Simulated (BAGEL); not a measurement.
**HF/3-21G (density fitting with qzvpp-jkfit) run of C2H2Cl2Si (SMILES C#C[SiH](Cl)Cl)**

Aim: the vertical ionisation energy of C2H2Cl2Si at HF/3-21G (density fitting with qzvpp-jkfit), from 2 runs. 

The calculation is run with BAGEL 1.2.2.

2 further runs of the same task are left out: 2 that didn't finish.

## Step 1: Starting point

C2H2Cl2Si: 7 atoms, total charge 0, spin state singlet. SMILES: `C#C[SiH](Cl)Cl`. Geometry: relaxed at PBE0-D4/def2-TZVP.

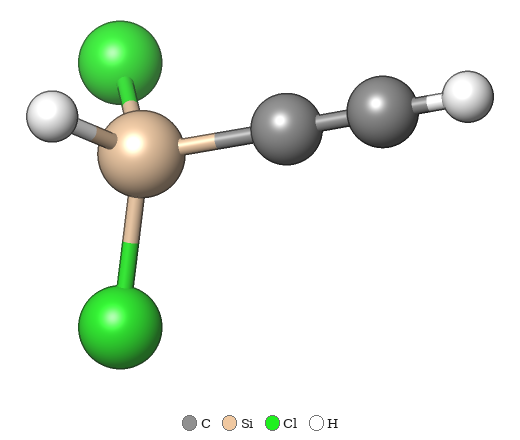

Viewed from a chosen angle; carbon grey, silicon light orange, chlorine green, hydrogen white.

## Step 2: A single-point energy at HF/3-21G (density fitting with qzvpp-jkfit)

Contents of job.json:

```json
{ "bagel" : [

{
  "title" : "molecule",
  "basis" : "3-21g",
  "df_basis" : "qzvpp-jkfit",
  "angstrom" : true,
  "geometry" : [
    { "atom" : "C", "xyz" : [    0.222100,   -0.669300,    1.881600 ] },
    { "atom" : "C", "xyz" : [    0.127700,   -0.285200,    0.743200 ] },
    { "atom" : "Si", "xyz" : [    0.012700,    0.282700,   -0.968900 ] },
    { "atom" : "Cl", "xyz" : [   -1.510600,   -0.698400,   -1.899200 ] },
    { "atom" : "Cl", "xyz" : [   -0.353700,    2.286200,   -0.986900 ] },
    { "atom" : "H", "xyz" : [    0.302500,   -1.008200,    2.889500 ] },
    { "atom" : "H", "xyz" : [    1.260700,    0.024000,   -1.705100 ] }
  ]
},
{ "title" : "hf" },
{ "title" : "print", "file" : "orbitals.molden", "orbitals" : true }

]}
```

Command:

```
BAGEL_NUM_THREADS=1 BAGEL job.json > job.out
```

Output:

```text
* using 1 threads per process

  ===============================================================
  ===============================================================

  *** Geometry ***

  { "atom" : "C", "xyz" : [      0.419708,     -1.264794,      3.555709 ] },
  { "atom" : "C", "xyz" : [      0.241318,     -0.538950,      1.404444 ] },
  { "atom" : "Si", "xyz" : [      0.024000,      0.534226,     -1.830956 ] },
  { "atom" : "Cl", "xyz" : [     -2.854620,     -1.319785,     -3.588968 ] },
  { "atom" : "Cl", "xyz" : [     -0.668396,      4.320292,     -1.864971 ] },
  { "atom" : "H", "xyz" : [      0.571642,     -1.905222,      5.460364 ] },
  { "atom" : "H", "xyz" : [      2.382378,      0.045353,     -3.222172 ] },

  Number of auxiliary basis functions:      570

  Since a DF basis is specified, we compute 2- and 3-index integrals:
    o Being stored without compression. Storage requirement is 0.017 GB

  Number of basis functions:       61
  Number of electrons      :       62

    * METHOD: MOLECULE                             0.26

  *** RHF ***

  === Nuclear Repulsion ===
   308.2632015672

      * DIIS with orbital gradients will be used.

  === RHF iteration (3-21g) ===
      0      -1278.39860581          0.01221397           0.09
      1      -1278.48352202          0.00414778           0.09
      2      -1278.49199455          0.00149376           0.09
      3      -1278.49276225          0.00071758           0.09
      4      -1278.49291812          0.00004501           0.09
      5      -1278.49292026          0.00001269           0.09
      6      -1278.49292043          0.00000433           0.09
      7      -1278.49292045          0.00000128           0.09
      8      -1278.49292045          0.00000039           0.09
      9      -1278.49292045          0.00000023           0.09
     10      -1278.49292045          0.00000014           0.09
     11      -1278.49292045          0.00000007           0.09
     12      -1278.49292045          0.00000002           0.09
     13      -1278.49292045          0.00000001           0.09
    * SCF iteration converged.

    * Permanent dipole moment:
           (   -0.877963,     0.617237,    -0.906807) a.u.

    * METHOD: HF                                   1.43

    * METHOD: PRINT                                0.01

  ===============================================================
```

Run time: 1.9 s. Hardware: 1 thread of Arm Neoverse V2, shared host; peak memory 0.11 GiB.

## Step 3: The doublet cation at the same level

Contents of hf.json:

```json
{ "bagel" : [

{
  "title" : "molecule",
  "basis" : "3-21g",
  "df_basis" : "qzvpp-jkfit",
  "angstrom" : "true",
  "geometry" : [
    { "atom" : "C", "xyz" : [       0.222100,      -0.669300,       1.881600 ] },
    { "atom" : "C", "xyz" : [       0.127700,      -0.285200,       0.743200 ] },
    { "atom" : "Si", "xyz" : [       0.012700,       0.282700,      -0.968900 ] },
    { "atom" : "Cl", "xyz" : [      -1.510600,      -0.698400,      -1.899200 ] },
    { "atom" : "Cl", "xyz" : [      -0.353700,       2.286200,      -0.986900 ] },
    { "atom" : "H", "xyz" : [       0.302500,      -1.008200,       2.889500 ] },
    { "atom" : "H", "xyz" : [       1.260700,       0.024000,      -1.705100 ] }
  ]
},

{
  "title" : "uhf",
  "charge" : 1,
  "nopen" : 1
},

{
  "title" : "print",
  "file" : "orbitals.molden",
  "orbitals" : "true"
}

]}
```

Command:

```
BAGEL_NUM_THREADS=1 BAGEL hf.json > hf.out
```

Output:

```text
* using 1 threads per process

  ===============================================================
  ===============================================================

  *** Geometry ***

  { "atom" : "C", "xyz" : [      0.419708,     -1.264794,      3.555709 ] },
  { "atom" : "C", "xyz" : [      0.241318,     -0.538950,      1.404444 ] },
  { "atom" : "Si", "xyz" : [      0.024000,      0.534226,     -1.830956 ] },
  { "atom" : "Cl", "xyz" : [     -2.854620,     -1.319785,     -3.588968 ] },
  { "atom" : "Cl", "xyz" : [     -0.668396,      4.320292,     -1.864971 ] },
  { "atom" : "H", "xyz" : [      0.571642,     -1.905222,      5.460364 ] },
  { "atom" : "H", "xyz" : [      2.382378,      0.045353,     -3.222172 ] },

  Number of auxiliary basis functions:      570

  Since a DF basis is specified, we compute 2- and 3-index integrals:
    o Being stored without compression. Storage requirement is 0.017 GB

  Number of basis functions:       61
  Number of electrons      :       62

    * METHOD: MOLECULE                             0.25

  *** Open-shell HF ***

  === Nuclear Repulsion ===
   308.2632015672

      * DIIS with orbital gradients will be used.

  === UHF iteration (3-21g) ===
      0      -1277.95311370          0.02501559           0.17
      1      -1278.07059778          0.01018105           0.17
      2      -1278.08957060          0.00580502           0.17
      3      -1278.09578874          0.00223555           0.16
      4      -1278.09909822          0.00138688           0.17
      5      -1278.10068577          0.00063887           0.17
      6      -1278.10118426          0.00032699           0.17
      7      -1278.10131642          0.00020666           0.17
      8      -1278.10137021          0.00011009           0.17
      9      -1278.10138421          0.00003686           0.16
     10      -1278.10138513          0.00001651           0.17
     11      -1278.10138546          0.00000559           0.17
     12      -1278.10138561          0.00000332           0.17
     13      -1278.10138569          0.00000236           0.17
     14      -1278.10138577          0.00000198           0.17
     15      -1278.10138586          0.00000155           0.17
     16      -1278.10138592          0.00000120           0.17
     17      -1278.10138595          0.00000110           0.17
     18      -1278.10138599          0.00000079           0.17
     19      -1278.10138601          0.00000038           0.17
     20      -1278.10138601          0.00000013           0.17
     21      -1278.10138601          0.00000008           0.17
     22      -1278.10138601          0.00000006           0.17
     23      -1278.10138601          0.00000005           0.17
     24      -1278.10138601          0.00000004           0.17
     25      -1278.10138601          0.00000003           0.17
     26      -1278.10138601          0.00000002           0.17
     27      -1278.10138601          0.00000002           0.17
     28      -1278.10138601          0.00000002           0.17
     29      -1278.10138601          0.00000002           0.17
     30      -1278.10138601          0.00000002           0.17
     31      -1278.10138601          0.00000002           0.16
     32      -1278.10138601          0.00000002           0.17
     33      -1278.10138601          0.00000002           0.17
     34      -1278.10138601          0.00000002           0.17
     35      -1278.10138601          0.00000002           0.17
     36      -1278.10138601          0.00000002           0.17
     37      -1278.10138601          0.00000002           0.17
     38      -1278.10138601          0.00000002           0.17
     39      -1278.10138601          0.00000002           0.17
     40      -1278.10138601          0.00000001           0.17
     41      -1278.10138601          0.00000001           0.17
     42      -1278.10138601          0.00000001           0.17
     43      -1278.10138601          0.00000001           0.17
    * SCF iteration converged.

    * S^2 (UHF) is 0.7533

    * Permanent dipole moment:
           (   -1.806968,     1.843896,    -3.743134) a.u.

    * METHOD: UHF                                  7.51

    * METHOD: PRINT                                0.01

  ===============================================================
```

It took 8.1 s on 1 thread of Arm Neoverse V2, shared host; peak memory 0.11 GiB.

## Step 4: What came out

Level: HF/3-21G (density fitting with qzvpp-jkfit).

| quantity | value |
| --- | --- |
| singlet C2H2Cl2Si: total energy | -1278.49292 Eh |
| singlet C2H2Cl2Si: dipole moment | 3.57 D |
| singlet C2H2Cl2Si: HOMO energy | -11.96 eV |
| singlet C2H2Cl2Si: LUMO energy | 2.61 eV |
| singlet C2H2Cl2Si: HOMO–LUMO gap | 14.57 eV |
| doublet cation: total energy | -1278.10139 Eh |
| doublet cation: ⟨S²⟩ | 0.753 |
| vertical ionisation energy (to the doublet cation) | 10.654 eV |

What this shows: Removing an electron at fixed nuclei costs 10.65 eV (1028 kJ/mol). The negative HOMO energy of the first species, 11.96 eV, lies 1.31 eV above that difference.
